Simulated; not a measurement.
**C₂Ta₂: density, localisation and related maps**

```yaml
atoms:
  - { symbol: Ta, position_ang: [0.8380, 0.8344, -0.5154] }
  - { symbol: Ta, position_ang: [-0.4109, -1.0769, 0.5793] }
  - { symbol: C, position_ang: [-0.0572, 0.7181, 1.1883] }
  - { symbol: C, position_ang: [-0.3699, -0.4755, -1.2522] }
```

Geometry: PBE-D4/def2-TZVP; core potentials replace the inner electrons of Ta.

The calculation used RKS PBE0-D4/def2-TZVP.

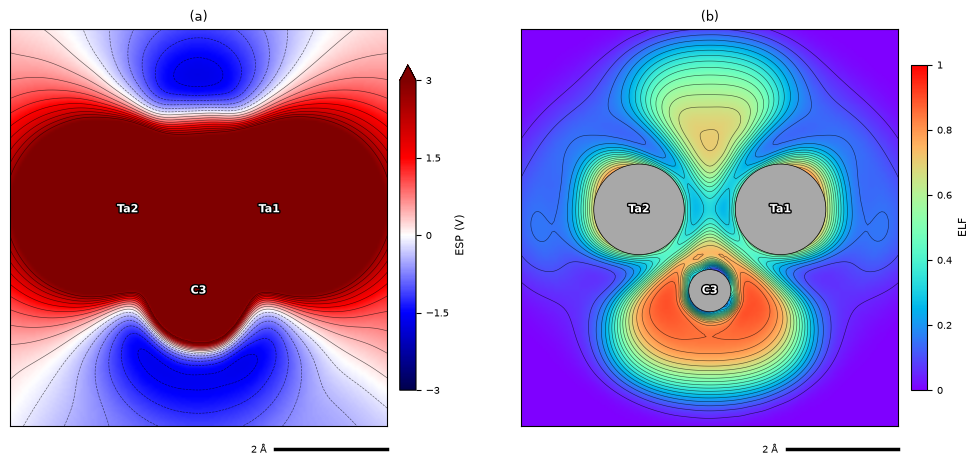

Figure 1. (a) electrostatic potential; (b) electron localisation function on the plane of atoms Ta1, C3 and Ta2. Grey discs cover the atomic cores in the ELF map.

What does the map show?

- The section cuts through Ta and C sites.
- C–Ta (1.93 Å): the ELF peaks at about 0.75 in the valence shell of C, 0.6 Å from its nucleus, and is about 0.45 at the midpoint.
- Ta–Ta (2.53 Å): the ELF is about 0.30 at the midpoint.
- In this plane, outside the dense part of the molecule, the potential is most negative (−1.7 V) near C3 and C4, which lies off the plane.

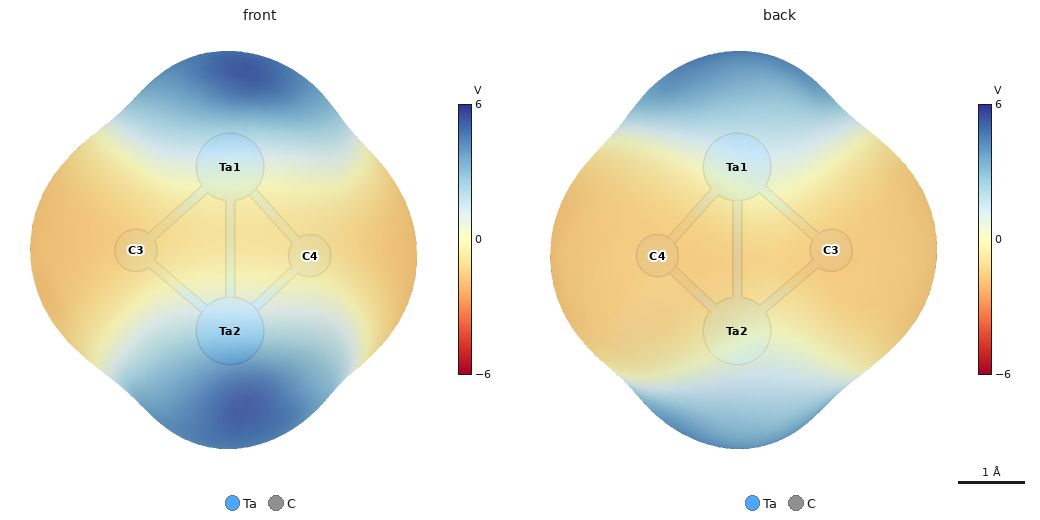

Figure 2. The electrostatic potential painted on the density surface at 0.004 e/bohr³, seen from the front and from behind; red is negative and blue positive.

Which sites attract a positive test charge, and which a negative one?

A positive charge is drawn to the negative regions and a negative charge to the positive ones. The most negative region (about −1.8 V, or −42 kcal/mol for a unit charge) lies over C3 and C4, the most positive (about +5.3 V, or +122 kcal/mol for a unit charge) over Ta1 and Ta2.

Run time: the PBE0-D4/def2-TZVP single point behind this (4 atoms in its input) took 1.5 s on 4 threads of Arm Neoverse V2. Launch command: `dft run in.yaml --threads 4 --pin off --events-out ev --progress --plain --max-ram 3916MiB`. The host was shared, so the time is rough. The program was a development build.
